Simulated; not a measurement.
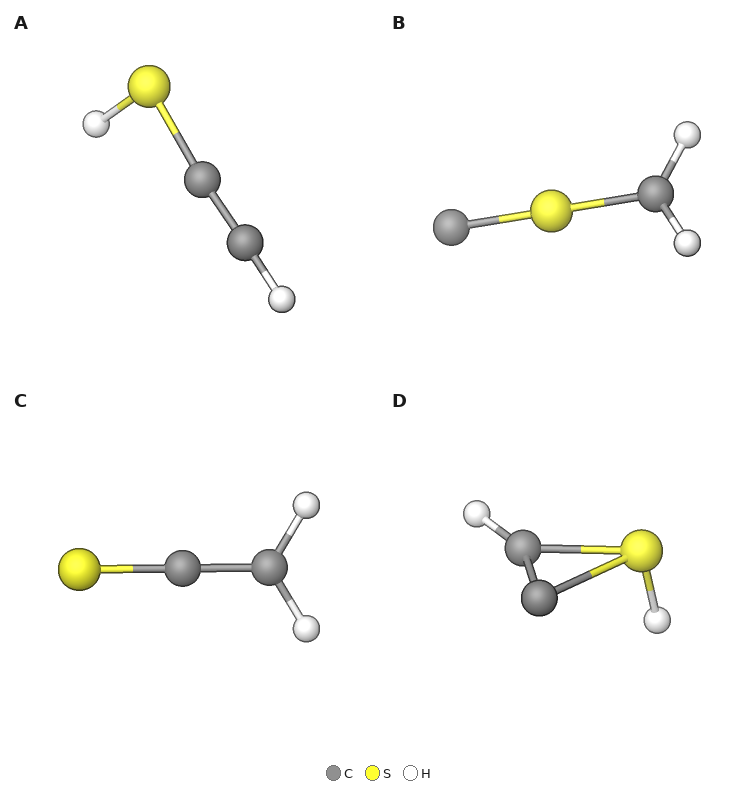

4 stationary structures of one formula. Geometries: PBE-D4/def2-SVP. Electronic energies: PBE-D4/def2-SVP, without zero-point energy. No frequency run is at hand to confirm each as a minimum.

### Which is lowest in energy, and by how much?

C is lowest; A lies 0.987 eV above it, D lies 2.614 eV above it (C1), B lies 4.781 eV above it.

Time and hardware: 4 timed runs behind this (inputs of 5 atoms) took 4 to 8 s of wall time each, on 2 threads of Arm Neoverse V2. The hosts were shared with other jobs. The program was a development build.
